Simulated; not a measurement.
**In: further runs on a relaxed guess**

Aim: for this structure of In, compute bands, density of states and charges, tighten the relaxation, test it by its phonons and repeat the electronic structure at other levels of theory.

Method: DFT PBE, scalar-relativistic, plane waves, PAW, unless a step names another level.

**1. The starting structure**

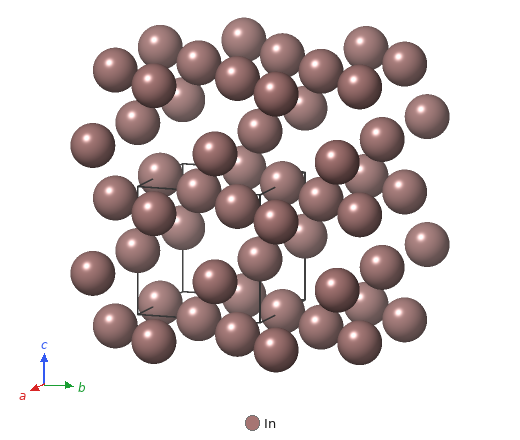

Start, viewed slightly off an axis; indium brown. 2×2×2 cells are drawn. Atoms on the faces are drawn again on the opposite ones.

As a file:

```
CELL_PARAMETERS angstrom
4.50196 0.00000 0.00000
0.00000 4.50196 0.00000
0.00000 0.00000 4.50196
ATOMIC_POSITIONS crystal
In 0.50000 0.00000 0.00000
In 0.00000 0.50000 0.00000
In 0.00000 0.00000 0.50000
```

The cell was relaxed beforehand at this level, from a generated guess; it needn't be the stable form of this composition. At a tolerance of 0.05 Å it has space group Pm-3m (No. 221); it has 30.41 Å³/atom, an uncorrected energy of +0.10 eV/atom over the standard state.

**2. Electronic structure at the relaxed geometry**

input.yaml reads:

```yaml
crystal:
  lattice:
    - [4.5019600349, 0.0, 0.0]
    - [0.0, 4.5019600349, 0.0]
    - [0.0, 0.0, 4.5019600349]
  atoms:
    - { symbol: In, position: [0.5, 0.0, 0.0] }
    - { symbol: In, position: [0.0, 0.5, 0.0] }
    - { symbol: In, position: [0.0, 0.0, 0.5] }
basis:
  ecutwfc: 420
kpoints:
  mp_grid: { grid: [10, 10, 10] }
  band_path:
    path:
      - [[0.0, 0.0, 0.0], [0.0, 0.5, 0.0], [0.5, 0.5, 0.0], [0.0, 0.0, 0.0], [0.5, 0.5, 0.5], [0.0, 0.5, 0.0]]
      - [[0.5, 0.5, 0.5], [0.5, 0.5, 0.0]]
    npoints: 14
hamiltonian:
  xc: pbe
scf:
  occupations: { method: gaussian, width: 0.1 }
  n_extra_bands: 7
output:
  forces: true
  stress: true
  eigenvalues: true
  populations: true
  dos: { projected: true, de: 0.02, nscf_kmesh: { grid: [12, 12, 12] } }
  bader: true
  write_density: true
  write_potential: true
  elf: true
  volumetric_format: npy
```

Run with:

```
dft run input.yaml --threads 1 --pin off --max-ram 2560MiB --backend cpu --events-out ev --progress --plain --runs-dir out
```

Output:

```text
Warning: RAYON_NUM_THREADS=1 ignored (pool sized by the plan → 1); use --threads N
scf.n_extra_bands = 7 over 20 filled bands (N_el = 39.0): the run solves 27 bands
Engine: dft, x86_64-unknown-linux-gnu
Pseudopotentials: kind: paw
Pseudopotential: In, paw, valence charge 13, recommended cutoff 420 eV (normal), In.paw
Functional definition: PBE
  parameter kappa = 0.804
  parameter beta = 0.06672455060314922
  exchange = pbe_x(kappa = kappa, mu = beta*pi^2/3)
  correlation = pbe_c(beta = beta)
Crystal: 3 atoms, lattice volume = 91.244 Å³
Basis set: ecut = 420 eV, 1791 PW (Γ), exchange–correlation on 64×64×64 points (8 copies of the dense FFT grid, shifted against one another)
Bands: 27, of which v1, the nominal top of the filled ones, is band 20 counted from 1 (19 counted from 0)
Symmetry: 48 space group operations
Space group: Pm-3m (ITA 221), of the structure as read, at distance tolerance 4.5e-5 Å
k-points: 56 of 1000
Non-local potential: In, projectors of the file, l = 0: 2, l = 1: 2, l = 2: 2, l = 3: 2
PAW form: soft (Blöchl's): semilocal exchange-correlation on the pseudo side does not see the compensation charge
PAW one-centre angular grid: In, 590 points (default); XC on 64 Gauss nodes
Initial density: superposition of atomic densities (neutral atoms: chi_scale 0, normalization atom), corrected by the library's trained network
Initial wavefunctions: pseudopotential atomic-orbital guess
Functional: x = pbe(κ = 0.804, μ = 0.2195149727645171), c = pbe(β = 0.06672455060314922)
SCF iter   1: F=—  HF=-16793.243521 eV  |F-HF|=—  |Δ(HF+E_count)|=         —  Δρ=1.33e-3  dr2=2.29e-3  ethr=1.77e-3  ⟨swp⟩=6.2  Hψ=6795  notcnv=0  defer=9
preconditioner: auto → LDOS  [metal: Δε(μ)=0.069 eV  Ē_g=16.409 eV  σ=0.100 eV  W_gap=0.34  n_scr=18 (ndim 8)  ℏωp=24.3 eV  f_vac=0.042  D(μ)=1.94/eV (n_scr^D=6)  β→1.0]
SCF iter   2: F=—  HF=-16793.240719 eV  |F-HF|=—  |Δ(HF+E_count)|=   2.80e-3  Δρ=7.94e-4  dr2=4.63e-4  ethr=5.88e-6  ⟨swp⟩=2.0  Hψ=3057  notcnv=0  defer=18
SCF iter   3: F=—  HF=-16793.240668 eV  |F-HF|=—  |Δ(HF+E_count)|=   5.13e-5  Δρ=4.96e-4  dr2=1.54e-4  ethr=1.19e-6  ⟨swp⟩=2.0  Hψ=2506  notcnv=0  defer=18
SCF iter   4: F=—  HF=-16793.240612 eV  |F-HF|=—  |Δ(HF+E_count)|=   5.59e-5  Δρ=7.09e-5  dr2=5.23e-6  ethr=3.96e-7  ⟨swp⟩=2.0  Hψ=2278  notcnv=0  defer=18
SCF iter   5: F=—  HF=-16793.240615 eV  |F-HF|=—  |Δ(HF+E_count)|=   3.13e-6  Δρ=1.39e-5  dr2=1.18e-7  ethr=1.34e-8  ⟨swp⟩=2.0  Hψ=1664  notcnv=0  defer=18
SCF iter   6: F=-16793.240615 eV  HF=-16793.240615 eV  |F-HF|=1.35e-9  |Δ(HF+E_count)|=   2.96e-8  Δρ=2.01e-6  dr2=2.96e-9  ethr=2.56e-10  ⟨swp⟩=12.1  Hψ=10550  notcnv=0
SCF 1 converged in 6 iterations: F = -16793.240615 eV  dr2 = 2.96e-9
NSCF: frozen V_eff on 86 k-points
NSCF: frozen V_eff on 84 k-points
SCF converged after 6 iterations
Free energy (F): -16793.240615 eV
Harris-Foulkes:  -16793.240615 eV  (|F-HF|=1.35e-9)
Internal energy: -16793.230910 eV  (E = F + TS)
E sigma→0 (E₀):  -16793.235762 eV
Entropy (-TS):   -0.009706 eV (-3.235 meV/atom)
Fermi energy:    8.202759 eV
--- Per-component energies (eV) ---
  E_band       = -149.478409
  E_kinetic    = 723.643118
  E_local      = -3756.978964  (includes V_loc(G=0)·N_el)
  E_nonlocal   = 1098.158204
  E_hartree    = 1491.558446
  E_xc         = -646.697797
  E_vxc        = -298.351611  (∫ρ·V_xc dr)
  E_paw        = -12457.708771  (= ΣΔE_a)
  E_vpaw       = -899.070013  (= ΣTr[D̂ρ^β])
  E_aug_tail   = 0.000078  (compensation charges beyond the density's cutoff)
  E_ewald      = -3245.205224
  E_smearing   = -0.009706  (= −TS)
  E_closure    = 0.000000  (closes the sum)
  Σ components = -16793.240615   (vs F -16793.240615, Δ=0.00e0)
--- Forces (eV/Å), atoms counted from 1 ---
  atom   1  In    -0.00000000    -0.00000000     0.00000000
  atom   2  In     0.00000000    -0.00000000     0.00000000
  atom   3  In     0.00000000     0.00000000     0.00000000
  max |Σ_I F_I| component: 5.35e-29 eV/Å
--- Stress (GPa, compression-positive) ---
        0.001508       0.000000       0.000000
        0.000000       0.001508       0.000000
        0.000000       0.000000       0.001508
  P = ⅓ Tr σ = 0.0015 GPa (0.015 kbar)
--- Band table (eV; the first three rows and the last of 56) ---
  k-point 0: bands = ["-6.6876", "-6.6876", "-6.6876", "-6.6776", "-6.4897", "-6.4897", "-6.2651", "-6.2651", "-6.2651", "-6.1569", "-6.1569", "-6.0614", "-5.9891", "-5.9891", "-5.9891", "-0.7365", "6.9966", "6.9966", "7.0995", "7.0995", "7.0995", "11.5927", "13.5886", "13.5886", "13.5886", "15.6645", "15.6645"]
  k-point 1: bands = ["-6.6849", "-6.6731", "-6.6731", "-6.6657", "-6.4875", "-6.4798", "-6.2678", "-6.2659", "-6.2659", "-6.1662", "-6.1567", "-6.0696", "-6.0079", "-6.0079", "-5.9891", "-0.6639", "5.7249", "7.0424", "7.1878", "7.1878", "8.3267", "11.8486", "13.1786", "13.3407", "13.3407", "15.1344", "15.3922"]
  k-point 2: bands = ["-6.6779", "-6.6320", "-6.6309", "-6.6309", "-6.4815", "-6.4516", "-6.2750", "-6.2685", "-6.2685", "-6.1932", "-6.1561", "-6.0931", "-6.0610", "-6.0610", "-5.9891", "-0.4476", "4.4747", "7.1735", "7.4445", "7.4445", "9.3797", "12.3504", "12.6260", "12.6260", "12.6825", "14.1669", "15.2552"]
  k-point 55: bands = ["-6.5612", "-6.5612", "-6.5612", "-6.5021", "-6.4877", "-6.4877", "-6.4877", "-6.2225", "-6.2225", "-6.2225", "-6.2083", "-6.2083", "-6.0448", "-6.0448", "-6.0448", "4.2871", "4.2871", "4.2871", "4.5132", "6.4287", "6.4287", "6.4287", "11.1555", "17.9237", "17.9237", "18.9016", "18.9016"]
--- Löwdin populations: 3 sites ---
  site symbol       q [e]
     0     In     12.9830
     1     In     12.9830
     2     In     12.9830
  spilling = 0.001305 (of n_electrons = 39.000000)
--- Bader charges: 3 sites ---
  site symbol  charge [e]  shift [e]
     0     In      0.0000     0.0000
     1     In      0.0000     0.0000
     2     In      0.0000     0.0000
  estimated error of the sums over rays = 3.8e-6 e
```

Wall time 47 s (1 thread of Intel Xeon at 2.50GHz (Skylake/Cascade Lake), shared host); peak memory 0.44 GiB.

Site by site:

```
atom  Löwdin electrons  Bader charge (e)  Bader volume (Å³)
 In1             12.98             +0.00               30.4
 In2             12.98             +0.00               30.4
 In3             12.98             +0.00               30.4
```

From bands.tsv, the levels nearest the Fermi level at the path's corners, in eV from the Fermi level:

| point | band 16 | band 17 | band 18 | band 19 | band 20 | band 21 | band 22 | band 23 |
| --- | --- | --- | --- | --- | --- | --- | --- | --- |
| Γ | -8.94 | -1.21 | -1.21 | -1.10 | -1.10 | -1.10 | 3.39 | 5.39 |
| X | -7.58 | -6.19 | -0.56 | 0.34 | 0.34 | 2.36 | 2.36 | 2.51 |
| M | -5.97 | -5.13 | -5.13 | -2.30 | 2.31 | 2.45 | 2.91 | 2.91 |
| Γ | -8.94 | -1.21 | -1.21 | -1.10 | -1.10 | -1.10 | 3.39 | 5.39 |
| R | -3.92 | -3.92 | -3.92 | -3.69 | -1.77 | -1.77 | -1.77 | 2.95 |
| X | -7.58 | -6.19 | -0.56 | 0.34 | 0.34 | 2.36 | 2.36 | 2.51 |
| R | -3.92 | -3.92 | -3.92 | -3.69 | -1.77 | -1.77 | -1.77 | 2.95 |
| M | -5.97 | -5.13 | -5.13 | -2.30 | 2.31 | 2.45 | 2.91 | 2.91 |

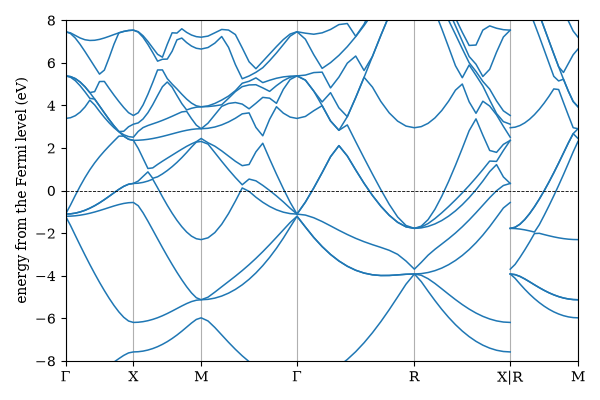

Bands along the path. Deeper bands lie below the window drawn.

Counts of states by energy window (eV from the Fermi level), total and by projection:

| from | to | total | In 5s | In 5p |
| --- | --- | --- | --- | --- |
| -8 | -7 | 0.87 | 0.48 | 0.38 |
| -7 | -6 | 0.60 | 0.30 | 0.30 |
| -6 | -5 | 1.00 | 0.49 | 0.49 |
| -5 | -4 | 1.28 | 0.73 | 0.54 |
| -4 | -3 | 1.04 | 0.59 | 0.44 |
| -3 | -2 | 0.83 | 0.35 | 0.47 |
| -2 | -1 | 1.42 | 0.27 | 1.13 |
| -1 | 0 | 1.57 | 0.23 | 1.31 |
| 0 | 1 | 1.62 | 0.37 | 1.23 |
| 1 | 2 | 1.61 | 0.41 | 1.15 |
| 2 | 3 | 1.57 | 0.35 | 1.15 |
| 3 | 4 | 1.67 | 0.29 | 1.11 |
| 4 | 5 | 2.00 | 0.30 | 1.23 |

The solved bands begin to run out at 5.7 eV, so nothing above is shown.

A further 30 or so states lie below the table's range.

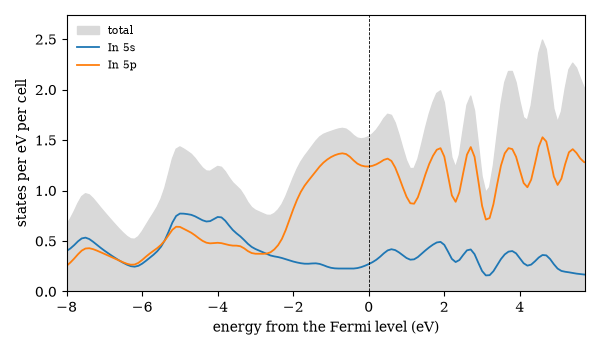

Total and projected density of states, smoothed over about 0.40 eV.

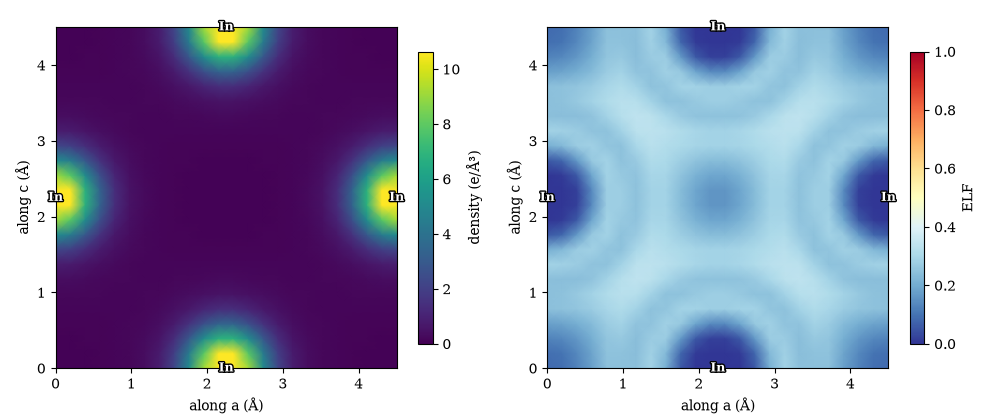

Density (left) and ELF (right) in a lattice plane of the grid's cell (edges 4.50 and 4.50 Å, at 0.000 of the third edge), which holds In. Only atoms in the plane are labelled; the density scale stops at 10.64 e/Å³. Both are smooth fields of the valence electrons: close to the nuclei they are not physical.

**3. Changing settings: occupations.method fermi_dirac, occupations.width 0.2**

input.yaml reads:

```yaml
crystal:
  lattice:
    - [4.5019600349, 0.0, 0.0]
    - [0.0, 4.5019600349, 0.0]
    - [0.0, 0.0, 4.5019600349]
  atoms:
    - { symbol: In, position: [0.5, 0.0, 0.0] }
    - { symbol: In, position: [0.0, 0.5, 0.0] }
    - { symbol: In, position: [0.0, 0.0, 0.5] }
basis:
  ecutwfc: 420
kpoints:
  mp_grid: { grid: [10, 10, 10] }
hamiltonian:
  xc: pbe
scf:
  occupations: { method: fermi_dirac, width: 0.2 }
output:
  forces: true
  eigenvalues: true
  stress: true
```

Run with:

```
dft run input.yaml --threads 1 --pin off --max-ram 2560MiB --backend cpu --events-out ev --progress --plain --runs-dir out
```

Output, cut to the lines that bear on the results:

```text
Warning: RAYON_NUM_THREADS=1 ignored (pool sized by the plan → 1); use --threads N
band count auto-derived: 25 (N_el = 39.0; filled up to band 20; 24 by the electrons, moments and atoms)
[...]
Pseudopotentials: kind: paw
Pseudopotential: In, paw, valence charge 13, recommended cutoff 420 eV (normal), In.paw
Functional definition: PBE
[...]
Crystal: 3 atoms, lattice volume = 91.244 Å³
Basis set: ecut = 420 eV, 1791 PW (Γ), exchange–correlation on 64×64×64 points (8 copies of the dense FFT grid, shifted against one another)
Bands: 25, of which v1, the nominal top of the filled ones, is band 20 counted from 1 (19 counted from 0)
Symmetry: 48 space group operations
Space group: Pm-3m (ITA 221), of the structure as read, at distance tolerance 4.5e-5 Å
k-points: 56 of 1000
[...]
SCF iter   1: F=—  HF=-16793.349083 eV  |F-HF|=—  |Δ(HF+E_count)|=         —  Δρ=1.34e-3  dr2=2.55e-3  ethr=1.77e-3  ⟨swp⟩=6.0  Hψ=6106  notcnv=0
[...]
SCF iter   6: F=-16793.345878 eV  HF=-16793.345878 eV  |F-HF|=2.11e-10  |Δ(HF+E_count)|=   8.32e-8  Δρ=9.46e-7  dr2=7.70e-10  ethr=2.56e-10  ⟨swp⟩=5.4  Hψ=6250  notcnv=0
[...]
SCF converged after 6 iterations
Free energy (F): -16793.345878 eV
[...]
E sigma→0 (E₀):  -16793.241004 eV
Entropy (-TS):   -0.209750 eV (-69.917 meV/atom)
Fermi energy:    8.186639 eV
[...]
--- Forces (eV/Å), atoms counted from 1 ---
  atom   1  In     0.00000000    -0.00000000    -0.00000000
  atom   2  In     0.00000000     0.00000000     0.00000000
  atom   3  In     0.00000000     0.00000000     0.00000000
[...]
--- Stress (GPa, compression-positive) ---
        0.193757       0.000000       0.000000
        0.000000       0.193757       0.000000
        0.000000       0.000000       0.193757
  P = ⅓ Tr σ = 0.1938 GPa (1.938 kbar)
--- Band table (eV; the first three rows and the last of 56) ---
[... band rows left out ...]
[...]
```

Wall time 11 s (1 thread of Intel Xeon at 2.50GHz (Skylake/Cascade Lake), shared host); peak memory 0.4 GiB.

```
    run     ending        energy change  pressure (GPa)  gap (eV)  force (eV/Å)  cycles  time
 step 2  converged                    0             0.0      0.00          0.00       6  47 s
variant  converged  -1.7 meV/atom (σ→0)             0.2      0.00          0.00       6  11 s
```

Changing the smearing moves the energy by -1.7 meV/atom (σ→0 values).

**4. A stricter relaxation, on the response runs' mesh and smearing**

input.yaml reads:

```yaml
crystal:
  lattice:
    - [4.5019600349, 0.0, 0.0]
    - [0.0, 4.5019600349, 0.0]
    - [0.0, 0.0, 4.5019600349]
  atoms:
    - { symbol: In, position: [0.5, 0.0, 0.0] }
    - { symbol: In, position: [0.0, 0.5, 0.0] }
    - { symbol: In, position: [0.0, 0.0, 0.5] }
basis:
  ecutwfc: 420
kpoints:
  mp_grid: { grid: [10, 10, 10] }
hamiltonian:
  xc: pbe
scf:
  occupations: { method: fermi_dirac, width: 0.15 }
output:
  forces: true
  stress: true
  eigenvalues: true
relax:
  adjacent_minimum: "off"
  f_tol: 0.001
  max_steps: 60
  cell: { stress_tol: 0.01 }
```

Run with:

```
dft run input.yaml --threads 1 --pin off --max-ram 2560MiB --backend cpu --events-out ev --progress --plain --runs-dir out
```

Output, cut to the lines that bear on the results:

```text
Warning: RAYON_NUM_THREADS=1 ignored (pool sized by the plan → 1); use --threads N
band count auto-derived: 25 (N_el = 39.0; filled up to band 20; 24 by the electrons, moments and atoms)
[...]
Pseudopotentials: kind: paw
Pseudopotential: In, paw, valence charge 13, recommended cutoff 420 eV (normal), In.paw
Functional definition: PBE
[...]
Crystal: 3 atoms, lattice volume = 91.244 Å³
Basis set: ecut = 420 eV, 1791 PW (Γ), exchange–correlation on 64×64×64 points (8 copies of the dense FFT grid, shifted against one another)
Bands: 25, of which v1, the nominal top of the filled ones, is band 20 counted from 1 (19 counted from 0)
Symmetry: 48 space group operations
Space group: Pm-3m (ITA 221), of the structure as read, at distance tolerance 4.5e-5 Å
k-points: 56 of 1000
[...]
SCF iter   1: F=—  HF=-16793.302708 eV  |F-HF|=—  |Δ(HF+E_count)|=         —  Δρ=1.33e-3  dr2=2.39e-3  ethr=1.77e-3  ⟨swp⟩=6.1  Hψ=6202  notcnv=0
[...]
  atom   3  In    -0.00000000    -0.00000000     0.00000000
[...]
--- Stress (GPa, compression-positive) ---
        0.000017      -0.000000      -0.000000
       -0.000000       0.000017       0.000000
       -0.000000       0.000000       0.000017
  P = ⅓ Tr σ = 0.0000 GPa (0.000 kbar)
--- Band table (eV; the first three rows and the last of 56) ---
[... band rows left out ...]
[...]
--- Relaxed structure (3 steps of the walk, 3 accepted, 1 SCFs on fresh bases) ---
  F+E_penalty+E_count = -16793.29966586 eV   max|allowed force component| = 1.245e-29 eV/Å   (the final SCF, on the basis selected at the relaxed cell)
  cell:  # Å, volume = 91.5665 Å³
    - [4.507255811816355, 1.2839532962581572e-34, 5.7777898331617076e-34]
    - [0.0, 4.507255811816355, 0.0]
    - [5.7777898331617076e-34, 0.0, 4.507255811816355]
  atoms:
    - { symbol: In, position: [0.5, -2.785143873293582e-37, 1.856762581998115e-38] }
    - { symbol: In, position: [-1.4854100658250328e-37, 0.5, 1.856762582159703e-38] }
    - { symbol: In, position: [-3.713525164318031e-38, 3.899201422538079e-37, 0.5] }
```

It took 56 s on 1 thread of Intel Xeon at 2.50GHz (Skylake/Cascade Lake), shared host; peak memory 0.43 GiB.

The steps of the relaxation:

| step | E - E(step 1) (eV/cell) | largest force component (eV/Å) | pressure (GPa) | volume (Å³) |
| --- | --- | --- | --- | --- |
| 1 | 0.0000 | 0.0000 | 0.10 | 91.24 |
| 2 | 0.0000 | 0.0000 | 0.02 | 91.52 |
| 3 | 0.0000 | 0.0000 | 0.00 | 91.57 |
| 4 | -0.0001 | 0.0000 | 0.00 | 91.57 |

Step 1 is the start. Step 4 repeats the geometry before it on a plane-wave basis chosen anew for that cell, so its energy need not be comparable with the rows above.

|  | before | after | change |
| --- | --- | --- | --- |
| a (Å) | 4.502 | 4.507 | +0.1 % |
| b (Å) | 4.502 | 4.507 | +0.1 % |
| c (Å) | 4.502 | 4.507 | +0.1 % |
| volume (Å³/atom) | 30.41 | 30.52 | +0.4 % |
| shortest distance (Å) | 3.183 | 3.187 | +0.1 % |
| space group (0.01 Å) | Pm-3m | Pm-3m | same |

The run keeps the 48 symmetry operations of the start, so it could not have lowered the symmetry.

**5. Force constants and dispersion**

input.yaml reads:

```yaml
crystal:
  lattice:
    - [4.5072558118, 0.0, 0.0]
    - [0.0, 4.5072558118, 0.0]
    - [0.0, 0.0, 4.5072558118]
  atoms:
    - { symbol: In, position: [0.5, 0.0, 0.0] }
    - { symbol: In, position: [0.0, 0.5, 0.0] }
    - { symbol: In, position: [0.0, 0.0, 0.5] }
basis:
  ecutwfc: 420
kpoints:
  mp_grid: { grid: [10, 10, 10] }
hamiltonian:
  xc: pbe
scf:
  occupations: { method: fermi_dirac, width: 0.15 }
output:
  eigenvalues: true
phonons:
  method: dfpt
  eigenvectors: true
  qmesh: [2, 2, 2]
  temperatures: { t_max: 1000, t_step: 100 }
  qpath:
    path:
      - [[0.0, 0.0, 0.0], [0.0, 0.5, 0.0], [0.5, 0.5, 0.0], [0.0, 0.0, 0.0], [0.5, 0.5, 0.5], [0.0, 0.5, 0.0]]
      - [[0.5, 0.5, 0.5], [0.5, 0.5, 0.0]]
    npoints: 8
```

Run with:

```
dft run input.yaml --threads 1 --pin off --max-ram 2560MiB --backend cpu --events-out ev --progress --plain --runs-dir out
```

Output, cut to the lines that bear on the results:

```text
Warning: RAYON_NUM_THREADS=1 ignored (pool sized by the plan → 1); use --threads N
band count auto-derived: 25 (N_el = 39.0; filled up to band 20; 24 by the electrons, moments and atoms)
[...]
Pseudopotentials: kind: paw
Pseudopotential: In, paw, valence charge 13, recommended cutoff 420 eV (normal), In.paw
Functional definition: PBE
[...]
Crystal: 3 atoms, lattice volume = 91.567 Å³
Basis set: ecut = 420 eV, 1791 PW (Γ), exchange–correlation on 64×64×64 points (8 copies of the dense FFT grid, shifted against one another)
Bands: 25, of which v1, the nominal top of the filled ones, is band 20 counted from 1 (19 counted from 0)
Symmetry: 48 space group operations
k-points: 56 of 1000
[...]
SCF iter   1: F=—  HF=-16793.302859 eV  |F-HF|=—  |Δ(HF+E_count)|=         —  Δρ=1.33e-3  dr2=2.43e-3  ethr=1.77e-3  ⟨swp⟩=6.1  Hψ=6186  notcnv=0
[...]
  q = [0.0000, -0.5000, -0.5000] (star 3, 5 solved perturbations in 990 linear systems a pass and spin channel, the states on 216 of 1000 k-point pairs; hermiticity 1.56e-8, symmetrization 6.02e-9): -24.98 50.95 55.92 55.92 56.59 56.59 91.14 94.86 123.36
  q = [-0.5000, -0.5000, -0.5000] (star 1, 2 solved perturbations in 342 linear systems a pass and spin channel, the states on 216 of 1000 k-point pairs; hermiticity 6.12e-13, symmetrization 6.40e-12): -23.70 -23.70 -23.70 56.76 56.76 94.24 94.24 94.24 156.74
  sum rule: each row above includes the acoustic sum rule's correction from the zone centre's row sums; it moved no ω² by more than (0.41 cm⁻¹)²
  mesh force constants: q→R imaginary residual 2.17e-42; ASR residual 7.022e-5 → 0.000e0 eV/Å²; symmetrization residual 1.332e-15 eV/Å²
  interpolated dispersion: 50 rows × 9 modes
  density of states and harmonic sums: on the 14×14×14 q-mesh, interpolated from the force constants of a 2×2×2 supercell (no non-analytic term)
  largest difference from the sums on the solved wave vectors: F 1.47e-1 eV, S 1.72e-4 and C_V 2.57e-5 eV/K
[...]
```

It took 17 min on 1 thread of Intel Xeon at 2.50GHz (Skylake/Cascade Lake), shared host; peak memory 1.5 GiB.

Frequencies at the path's corners, from the force constants of the 2×2×2 mesh (cm⁻¹):

```
point                     frequencies
    X    25 25 46 58 58 64 88 109 109
    M    25i 51 56 56 57 57 91 95 123
    R  24i 24i 24i 57 57 94 94 94 157
```

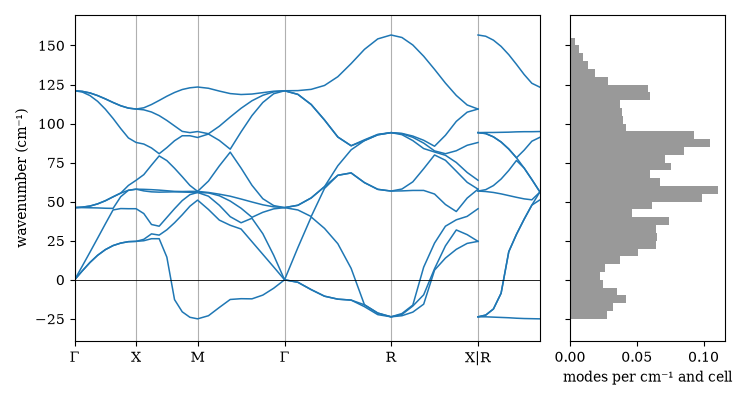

Phonon dispersion and density of states; imaginary frequencies are drawn below zero.

With imaginary modes the harmonic sums leave part of the spectrum out, so they are not quoted.

(Continued in part 2 of 2.)
